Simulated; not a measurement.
# Density of states of amorphous 29SiO₂-71Al₂O₃ (mol %) by PBEsol, PBE, r²SCAN and HSE06

Amorphous 29SiO₂-71Al₂O₃ (mol %). The cell has 124 atoms. It was melted and quenched with a classical force field, then relaxed with PBE. The same atoms were then run with PBEsol, PBE, r²SCAN and HSE06, each at the Γ point alone. Each curve has its zero at its own highest filled level.

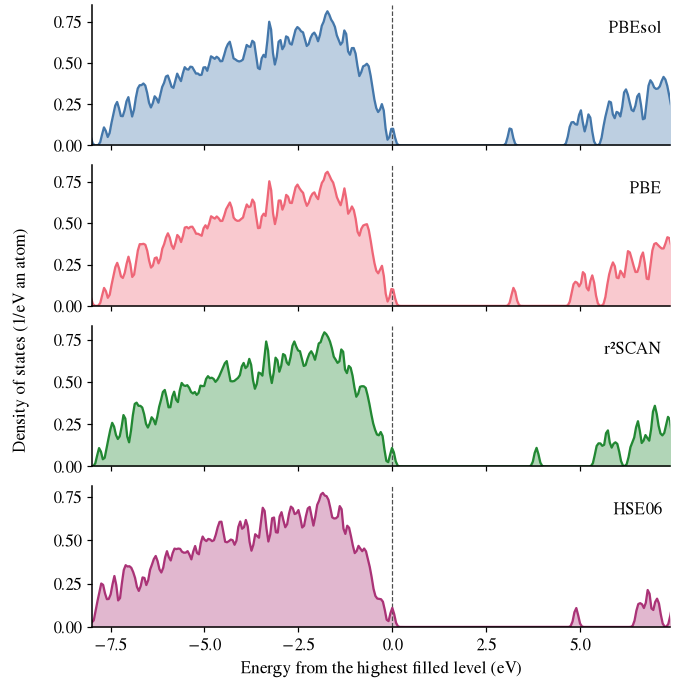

```
functional  gap (eV)
    PBEsol      3.15
       PBE      3.24
    r²SCAN      3.84
     HSE06      4.89
```

The lone PBEsol peak at 3.1 eV is a single level: the Γ point catches only the bottom of that band here and with the other functionals, and more k-points would fill the empty stretch above it. From PBEsol to HSE06 the gap grows by 1.74 eV, from 3.15 to 4.89 eV.

Unless a measurement is named, the values are calculated.

Wall times of the underlying runs (SCF and DOS, Al10Si2O19, 124 atoms, k-mesh 1×1×1), all on 4 threads of Arm Neoverse V2, shared host:

| level | cutoff | wall time |
| --- | --- | --- |
| PBE | 420 eV | 27 s |
| HSE06 | 420 eV | 6.4 min |
| r2SCAN | 500 eV | 61 s |
| PBEsol | 420 eV | 26 s |
